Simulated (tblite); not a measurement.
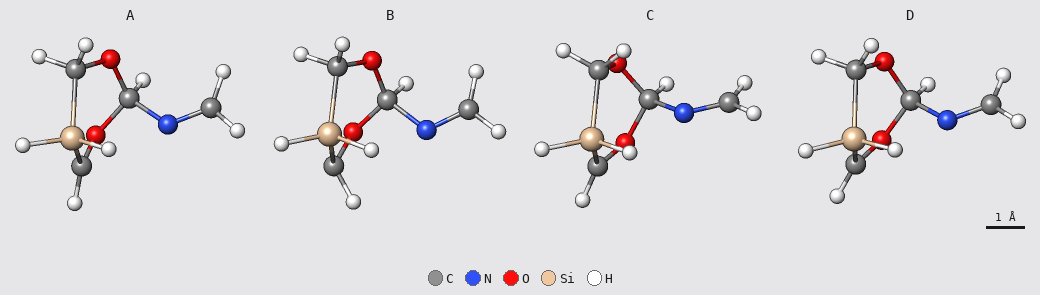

4 geometries from one relaxation of C4H8NO2Si (multiplicity 2), in shuffled order. A ball-and-stick model, seen at a tilt.

Theory: GFN2-xTB geometry optimisation, gas phase (tblite 0.8.0). 

**Order the frames from highest to lowest energy.**

B, A, D, C. They are steps 0, 14, 33, 95, at +27.5 kcal/mol, +5.72 kcal/mol, +1.53 kcal/mol relative to the last. The energy falls by 27.5 kcal/mol in 95 geometry steps. An H atom moves most after the best rigid fit: 0.93 Å. Largest moves by element: H 0.93 Å, N 0.58 Å, O 0.55 Å, C 0.22 Å, Si 0.16 Å. Some distances before and after: C–Si 2.731 → 2.904 Å, C–O 1.360 → 1.438 Å, C–Si 1.870 → 1.917 Å, C–H 1.135 → 1.090 Å. Bond angles that change, for instance: Si–C–H 112.3° → 129.1°, O–C–Si 107.1° → 120.4°, N–C–H 101.9° → 113.5°. Among other motions, torsion angles change about C–N by about 40°. Cost: 0.7 s on 1 thread of Arm Neoverse V1, on a shared host.
